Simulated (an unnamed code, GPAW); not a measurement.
# Work function of Na/W(110) at several levels, part 2 of 3

Aim: the work function of both faces of Na/W(110), and its spread over functionals and bases.

GPAW 26.7.0 and the unnamed code; unnamed-code plane waves; slab in vacuum with a dipole correction, relaxation (the session's first sound run).

So far: Starting point; Relaxation.

### 2. Relaxation (continued)

The electrostatic potential energy of an electron (with the applied field's), less the Fermi level, planar mean oscillates, so the rows of the table below give means over windows of 2 Å about each position, cut where the curve ends. Its maxima inside the range that stand out by 2 % of the span (Å: eV): 1.3: 4.89, 10.1: -2.73, 12.4: -2.76, 14.6: -2.97, 17.5: 2.70. Its minima: 9.0: -21.8, 11.3: -22.3, 13.4: -22.3, 15.8: -21.8, 18.4: -0.734.

The electrostatic potential energy of an electron (with the applied field's), less the Fermi level, planar mean by z; means over each step:

| z (Å) | electrostatic potential energy of an electron (with the applied field's), less the Fermi level, planar mean (eV) |
| --- | --- |
| 0 | 4.36 |
| 2 | 4.89 |
| 4 | 4.89 |
| 6 | 4.77 |
| 8 | -5.41 |
| 10 | -11.5 |
| 12 | -11.9 |
| 14 | -13.0 |
| 16 | -12.5 |
| 18 | 1.05 |
| 20 | 1.58 |
| 22 | 1.81 |
| 24 | 1.82 |
| 26 | 1.82 |

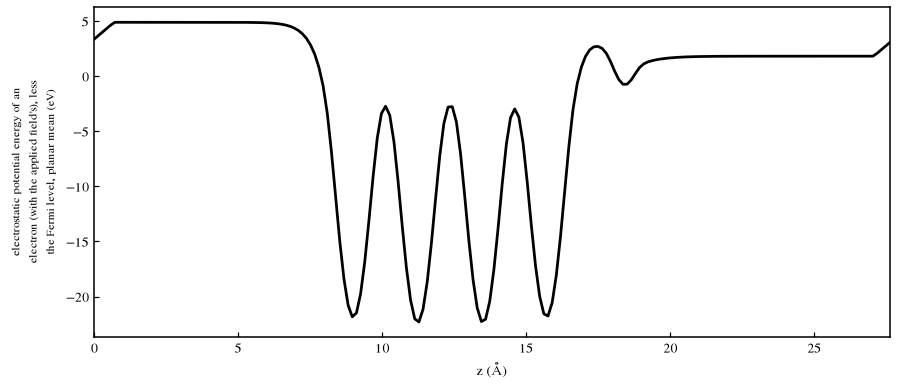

Electrostatic potential energy of an electron (with the applied field's), less the Fermi level, planar mean against z.

The valence density, planar mean oscillates, so the rows of the table below give means over windows of 2.31 Å about each position, cut where the curve ends. Its maxima inside the range that stand out by 2 % of the span (Å: e/Å³): 9.0: 1.50, 11.3: 1.49, 13.4: 1.49, 15.8: 1.50, 18.4: 0.410. Its minima: 10.1: 0.352, 12.4: 0.340, 14.6: 0.363, 17.6: 0.0523.

The valence density, planar mean by z; means over each step:

```
z (Å)  valence density, planar mean (e/Å³)
 3.46                               9.9e-6
 5.77                              0.00294
 8.08                                0.578
10.39                                0.900
12.70                                0.882
15.01                                0.907
17.32                                0.253
19.63                               0.0485
21.94                               1.7e-4
24.25                               4.7e-6
```

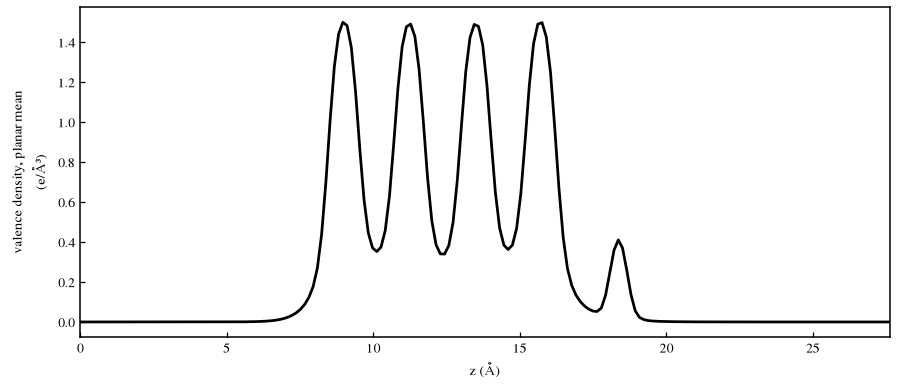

Valence density, planar mean, plotted against z.

The relaxation lowered the energy of the cell by 0.188 eV.

### 3. Plane waves, PBE

The work function is the vacuum plateau of the electrostatic potential less the Fermi level; a dipole layer lets the two faces have plateaus of their own.

This step: GPAW, PAW setups; slab in vacuum (GPAW 26.7.0).

run.py

```python
import json
import numpy as np
from ase import Atoms
from gpaw import GPAW, PW

slab = Atoms(
    ['W', 'W', 'W', 'W', 'W', 'W', 'W', 'W', 'W', 'W', 'W', 'W', 'W', 'W', 'W', 'W', 'Na'],
    positions=[
        [0.00000, 0.00000, 9.00000],
        [2.23446, 0.00000, 11.23446],
        [-0.00000, 0.00000, 13.50177],
        [2.22609, 0.00000, 15.72748],
        [2.23446, 1.58000, 9.00000],
        [4.46891, 1.58000, 11.23446],
        [2.23446, 1.58000, 13.50300],
        [4.46891, 1.56564, 15.69321],
        [2.23446, -1.58000, 9.00000],
        [4.46891, -1.58000, 11.23446],
        [2.23446, -1.58000, 13.50300],
        [4.46891, -1.56564, 15.69321],
        [4.46891, 0.00000, 9.00000],
        [6.70337, 0.00000, 11.23446],
        [4.46891, 0.00000, 13.49267],
        [6.71174, 0.00000, 15.72748],
        [-0.00000, -0.00000, 18.37619]],
    cell=[[4.46891, -3.16, 0.0], [4.46891, 3.16, 0.0], [0.0, 0.0, 27.76356]],
    pbc=[True, True, False])

slab.calc = GPAW(mode=PW(400), xc='PBE', kpts={'size': (6, 6, 1), 'gamma': True},
                 occupations={'name': 'fermi-dirac', 'width': 0.1}, nbands='160%',
                 convergence={'density': 1e-05}, maxiter=200,
                 poissonsolver={'dipolelayer': 'xy'},
                 symmetry={'tolerance': 1e-3}, txt='slab.txt')
result = {}
energy = slab.get_potential_energy()
fermi = slab.calc.get_fermi_level()
v = slab.calc.get_electrostatic_potential().mean((0, 1)) - fermi
n = slab.calc.get_pseudo_density().mean((0, 1))
L = slab.cell[2, 2]
z = np.arange(len(v)) * L / len(v)
low, high = slab.positions[:, 2].min(), slab.positions[:, 2].max()
below, above = np.interp([low - 6.8, high + 6.8], z, v)
slopes = [np.interp(x, z, np.gradient(v, z)) for x in (low - 6.8, high + 6.8)]
eps = np.array([[slab.calc.get_eigenvalues(k, s) for k in range(len(slab.calc.get_ibz_k_points()))]
                for s in range(slab.calc.get_number_of_spins())]) - fermi
top, bottom = eps[eps < 0].max(), eps[eps > 0].min()
dipole = slab.get_dipole_moment()[2]
print(f'energy {energy:.4f} eV, Fermi level {fermi:.4f} eV, dipole {dipole:.5f} e A')
print(f'potential 6.8 A off the faces, from the Fermi level: lower {below:.4f} eV, upper {above:.4f} eV')
print(f'slope of the potential there: lower {slopes[0]:.5f}, upper {slopes[1]:.5f} eV/A')
print(f'nearest levels on the mesh: {top:.4f} and {bottom:.4f} eV')
print('magnetic moment', round(slab.get_magnetic_moment(), 3))
result.update(energy=energy, fermi=fermi, dipole=dipole, below=below, above=above, slopes=slopes, edges=[top, bottom],
              z=z.tolist(), v=v.tolist(), n=n.tolist(), positions=slab.positions.tolist(),
              forces=slab.get_forces(apply_constraint=False).tolist(), moments=slab.get_magnetic_moments().tolist())
json.dump(result, open('result.json', 'w'))
```

Command:

```sh
$ OMP_NUM_THREADS=1 OPENBLAS_NUM_THREADS=1 python run.py
```

Numbers of over 12 decimals in the logs are rounded to 6 here.

Log:

```text
energy -175.6513 eV, Fermi level 2.6675 eV, dipole 0.48124 e A
potential 6.8 A off the faces, from the Fermi level: lower 4.8973 eV, upper 1.8157 eV
slope of the potential there: lower 0.00017, upper 0.00110 eV/A
nearest levels on the mesh: -0.0112 and 0.0035 eV
magnetic moment 0.0
```

Numbers from this step:

```
dipole along the normal                    : 0.4812 e·Å
levels nearest the Fermi level on the mesh : -0.01125, 0.003544 eV from the Fermi level
upper work function                        : 1.816 eV
lower work function                        : 4.897 eV
```

The electrostatic potential energy of an electron (without an applied field's), less the Fermi level, planar mean oscillates, so the rows of the table below give means over windows of 2.5 Å about each position, cut where the curve ends. Its maxima inside the range that stand out by 2 % of the span (Å: eV): 1.3: 4.90, 10.1: -2.75, 12.3: -2.63, 14.6: -2.95, 17.5: 2.72. Its minima: 9.0: -29.1, 11.2: -29.8, 13.5: -29.8, 15.7: -29.2, 18.5: 0.347.

The electrostatic potential energy of an electron (without an applied field's), less the Fermi level, planar mean by z; means over each step:

| z (Å) | electrostatic potential energy of an electron (without an applied field's), less the Fermi level, planar mean (eV) |
| --- | --- |
| 0.0 | 4.67 |
| 2.5 | 4.90 |
| 5.0 | 4.88 |
| 7.5 | -1.07 |
| 10.0 | -16.0 |
| 12.5 | -15.8 |
| 15.0 | -15.2 |
| 17.5 | -0.0924 |
| 20.0 | 1.53 |
| 22.5 | 1.81 |
| 25.0 | 1.82 |
| 27.5 | 1.92 |

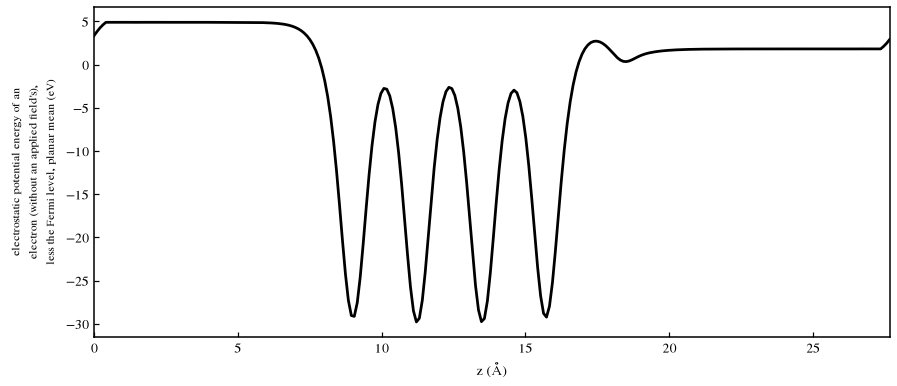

Electrostatic potential energy of an electron (without an applied field's), less the Fermi level, planar mean, plotted against z.

The pseudo valence density, planar mean oscillates, so the rows of the table below give means over windows of 2.26 Å about each position, cut where the curve ends. Its maxima inside the range that stand out by 2 % of the span (Å: e/Å³): 9.0: 1.84, 11.3: 1.81, 13.6: 1.81, 15.6: 1.81, 18.3: 0.300. Its minima: 10.1: 0.356, 12.3: 0.339, 14.6: 0.365, 17.7: 0.0551.

The pseudo valence density, planar mean by z; means over each step:

```
z (Å)  pseudo valence density, planar mean (e/Å³)
 3.39                                      8.0e-6
 5.65                                     0.00211
 7.91                                       0.470
10.17                                       0.896
12.43                                       0.873
14.69                                       0.915
16.95                                       0.379
19.21                                      0.0847
21.47                                      3.4e-4
23.73                                      1.0e-5
```

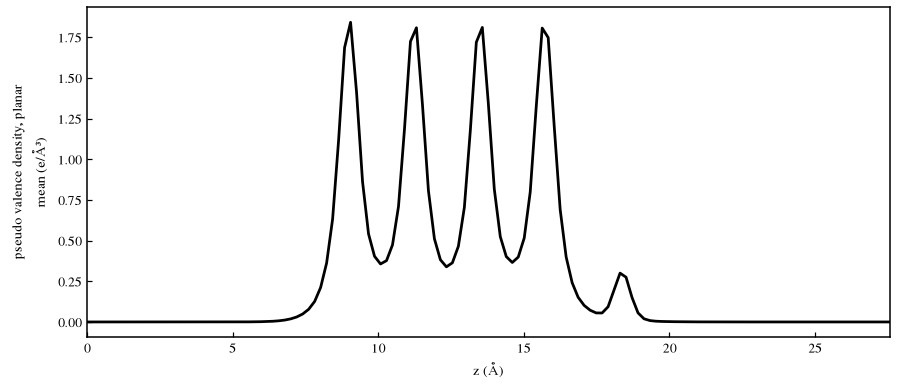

Pseudo valence density, planar mean, plotted against z.

Force by atom:

| atom | x (eV/Å) | y (eV/Å) | z (eV/Å) | size |
| --- | --- | --- | --- | --- |
| W1 | 0.000 | 0.000 | 0.377 | 0.377 |
| W2 | -0.002 | 0.000 | -0.360 | 0.360 |
| W3 | 0.000 | 0.000 | 0.006 | 0.006 |
| W4 | 0.004 | 0.000 | -0.011 | 0.012 |
| W5 | 0.000 | 0.000 | 0.383 | 0.383 |
| W6 | 0.000 | 0.018 | -0.384 | 0.384 |
| W7 | 0.000 | 0.000 | 0.007 | 0.007 |
| W8 | 0.000 | -0.015 | -0.016 | 0.022 |
| W9 | 0.000 | 0.000 | 0.383 | 0.383 |
| W10 | 0.000 | -0.018 | -0.384 | 0.384 |
| W11 | 0.000 | 0.000 | 0.007 | 0.007 |
| W12 | 0.000 | 0.015 | -0.016 | 0.022 |
| W13 | 0.000 | 0.000 | 0.383 | 0.383 |
| W14 | 0.002 | 0.000 | -0.360 | 0.360 |
| W15 | 0.000 | 0.000 | 0.005 | 0.005 |
| W16 | -0.004 | 0.000 | -0.011 | 0.012 |
| Na17 | 0.000 | 0.000 | -0.016 | 0.016 |

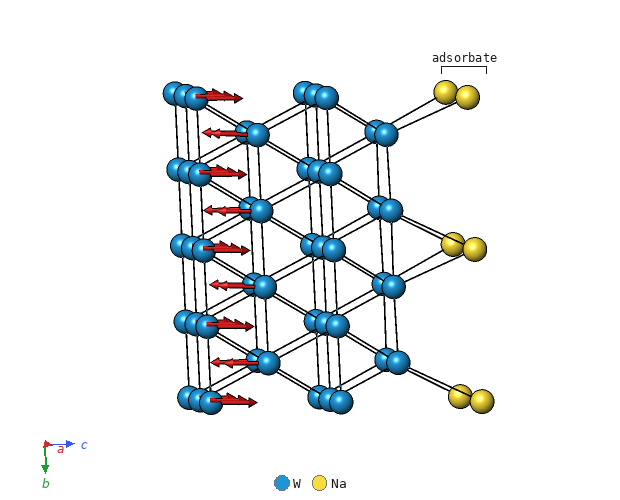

Force as arrows, the longest 0.384 eV/Å. 1×2×1 cells are drawn. Some periodic images of atoms are drawn too.

The potential is flat to 0.001 eV/Å where it is read, so the vacuum is wide enough. The geometry is the other program's minimum; here the largest force on a free atom is 0.022 eV/Å.

### 4. Self-consistent run: xc = "revPBE"

The same geometry under revPBE, to see how far the functional moves the levels against the vacuum.

run.py: that of step 3 with these lines changed.

```diff
@@ -28,3 +28,3 @@
 
-slab.calc = GPAW(mode=PW(400), xc='PBE', kpts={'size': (6, 6, 1), 'gamma': True},
+slab.calc = GPAW(mode=PW(400), xc='revPBE', kpts={'size': (6, 6, 1), 'gamma': True},
                  occupations={'name': 'fermi-dirac', 'width': 0.1}, nbands='160%',
```

Log:

```text
energy -168.9482 eV, Fermi level 2.7694 eV, dipole 0.48520 e A
potential 6.8 A off the faces, from the Fermi level: lower 4.7853 eV, upper 1.6784 eV
slope of the potential there: lower 0.00017, upper 0.00114 eV/A
nearest levels on the mesh: -0.0127 and 0.0097 eV
magnetic moment 0.0
```

Numbers from this step:

| Property | Result |
| --- | --- |
| dipole along the normal | 0.4852 e·Å |
| levels nearest the Fermi level on the mesh | -0.01274, 0.009730 eV from the Fermi level |
| upper work function | 1.678 eV |
| lower work function | 4.785 eV |

The electrostatic potential energy of an electron (without an applied field's), less the Fermi level, planar mean oscillates, so the rows of the table below give means over windows of 2 Å about each position, cut where the curve ends. Its maxima inside the range that stand out by 2 % of the span (Å: eV): 1.3: 4.79, 10.1: -2.82, 12.3: -2.69, 14.6: -3.02, 17.5: 2.63. Its minima: 9.0: -29.2, 11.2: -29.8, 13.5: -29.8, 15.7: -29.3, 18.5: 0.229.

Electrostatic potential energy of an electron (without an applied field's), less the Fermi level, planar mean against z; means over each step:

| z (Å) | electrostatic potential energy of an electron (without an applied field's), less the Fermi level, planar mean (eV) |
| --- | --- |
| 0 | 4.50 |
| 2 | 4.78 |
| 4 | 4.78 |
| 6 | 4.67 |
| 8 | -6.58 |
| 10 | -13.0 |
| 12 | -13.8 |
| 14 | -15.2 |
| 16 | -14.9 |
| 18 | 1.39 |
| 20 | 1.45 |
| 22 | 1.67 |
| 24 | 1.68 |
| 26 | 1.68 |

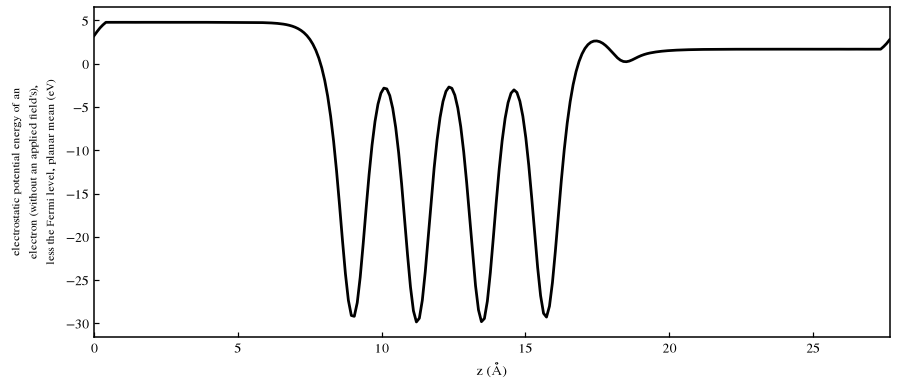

Electrostatic potential energy of an electron (without an applied field's), less the Fermi level, planar mean, plotted against z.

The pseudo valence density, planar mean oscillates, so the rows of the table below give means over windows of 2.26 Å about each position, cut where the curve ends. Its maxima inside the range that stand out by 2 % of the span (Å: e/Å³): 9.0: 1.84, 11.3: 1.81, 13.6: 1.81, 15.6: 1.81, 18.3: 0.300. Its minima: 10.1: 0.356, 12.3: 0.339, 14.6: 0.365, 17.7: 0.0550.

The pseudo valence density, planar mean by z; means over each step:

```csv
z (Å),"pseudo valence density, planar mean (e/Å³)"
3.39,8.5e-6
5.65,0.00206
7.91,0.470
10.17,0.896
12.43,0.873
14.69,0.915
16.95,0.379
19.21,0.0847
21.47,3.4e-4
23.73,1.2e-5
```

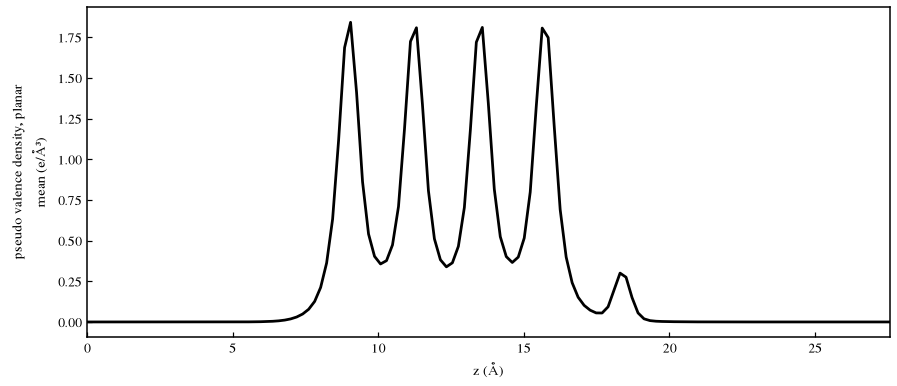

Pseudo valence density, planar mean against z.

Force by atom:

```csv
atom,x (eV/Å),y (eV/Å),z (eV/Å),size
W1,0.000,0.000,0.242,0.242
W2,-0.002,0.000,-0.355,0.355
W3,0.000,0.000,-0.008,0.008
W4,0.012,0.000,0.120,0.120
W5,0.000,0.000,0.246,0.246
W6,0.000,0.020,-0.381,0.381
W7,0.000,0.000,-0.005,0.005
W8,0.000,-0.028,0.093,0.098
W9,0.000,0.000,0.246,0.246
W10,0.000,-0.020,-0.381,0.381
W11,0.000,0.000,-0.005,0.005
W12,0.000,0.028,0.093,0.098
W13,0.000,0.000,0.247,0.247
W14,0.002,0.000,-0.355,0.355
W15,0.000,0.000,-0.003,0.003
W16,-0.012,0.000,0.120,0.120
Na17,0.000,0.000,0.077,0.077
```

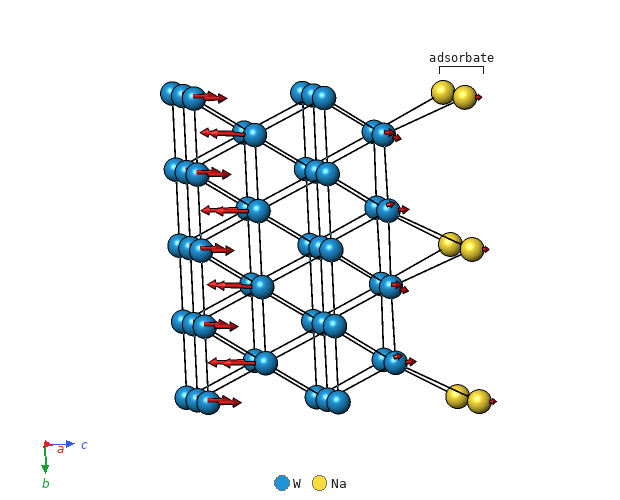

Force as arrows, the longest 0.381 eV/Å. 1×2×1 cells are drawn. Some periodic images of atoms are drawn too.

The upper face's work function is 1.678 eV, against 1.816 eV in the first plane-wave PBE run at this geometry.

### 5. Self-consistent run: xc = "RPBE"

The same geometry under RPBE, to see how far the functional moves the levels against the vacuum.

run.py: that of step 4 with these lines changed.

```diff
@@ -28,3 +28,3 @@
 
-slab.calc = GPAW(mode=PW(400), xc='revPBE', kpts={'size': (6, 6, 1), 'gamma': True},
+slab.calc = GPAW(mode=PW(400), xc='RPBE', kpts={'size': (6, 6, 1), 'gamma': True},
                  occupations={'name': 'fermi-dirac', 'width': 0.1}, nbands='160%',
```

Log:

```text
energy -167.4010 eV, Fermi level 2.7679 eV, dipole 0.47496 e A
potential 6.8 A off the faces, from the Fermi level: lower 4.7704 eV, upper 1.7291 eV
slope of the potential there: lower 0.00017, upper 0.00112 eV/A
nearest levels on the mesh: -0.0132 and 0.0104 eV
magnetic moment 0.0
```

This step gave:

| Item | Value |
| --- | --- |
| dipole along the normal | 0.4750 e·Å |
| levels nearest the Fermi level on the mesh | -0.01317, 0.01043 eV from the Fermi level |
| upper work function | 1.729 eV |
| lower work function | 4.770 eV |

The upper face's work function is 1.729 eV, against 1.816 eV in the first plane-wave PBE run at this geometry.

### 6. Self-consistent run: xc = "LDA"

The same geometry under LDA, to see how far the functional moves the levels against the vacuum.

run.py: that of step 5 with these lines changed.

```diff
@@ -28,3 +28,3 @@
 
-slab.calc = GPAW(mode=PW(400), xc='RPBE', kpts={'size': (6, 6, 1), 'gamma': True},
+slab.calc = GPAW(mode=PW(400), xc='LDA', kpts={'size': (6, 6, 1), 'gamma': True},
                  occupations={'name': 'fermi-dirac', 'width': 0.1}, nbands='160%',
```

Log:

```text
energy -193.7197 eV, Fermi level 2.4072 eV, dipole 0.49414 e A
potential 6.8 A off the faces, from the Fermi level: lower 5.1554 eV, upper 1.9912 eV
slope of the potential there: lower 0.00018, upper 0.00110 eV/A
nearest levels on the mesh: -0.0036 and 0.0060 eV
magnetic moment 0.0
```

This step gave:

| Property | Result |
| --- | --- |
| dipole along the normal | 0.4941 e·Å |
| levels nearest the Fermi level on the mesh | -0.003603, 0.005957 eV from the Fermi level |
| upper work function | 1.991 eV |
| lower work function | 5.155 eV |

The electrostatic potential energy of an electron (without an applied field's), less the Fermi level, planar mean oscillates, so the rows of the table below give means over windows of 2 Å about each position, cut where the curve ends. Its maxima inside the range that stand out by 2 % of the span (Å: eV): 1.3: 5.16, 10.1: -2.41, 12.3: -2.29, 14.6: -2.60, 17.5: 2.95. Its minima: 9.0: -28.8, 11.2: -29.4, 13.5: -29.4, 15.7: -28.9, 18.5: 0.547.

Electrostatic potential energy of an electron (without an applied field's), less the Fermi level, planar mean against z; means over each step:

```csv
z (Å),"electrostatic potential energy of an electron (without an applied field's), less the Fermi level, planar mean (eV)"
0,4.86
2,5.16
4,5.15
6,5.04
8,-6.21
10,-12.6
12,-13.4
14,-14.8
16,-14.5
18,1.71
20,1.77
22,1.98
24,1.99
26,1.99
```

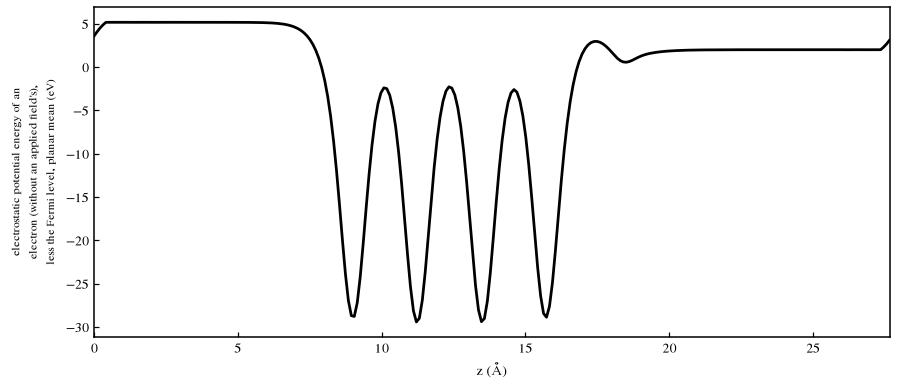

Electrostatic potential energy of an electron (without an applied field's), less the Fermi level, planar mean, plotted against z.

The upper face's work function is 1.991 eV, against 1.816 eV in the first plane-wave PBE run at this geometry.

[end of part 2 of 3]

[Logs are printed without paths, hosts, clocks, repeated set-up lines and the standing remarks that a program may print on its own settings, such as how far it seeks lower states.]

[Hosts, paths, dates, database ids (printed as entryN), source tags and the programs' standing remarks are cut or masked in the printed files.]
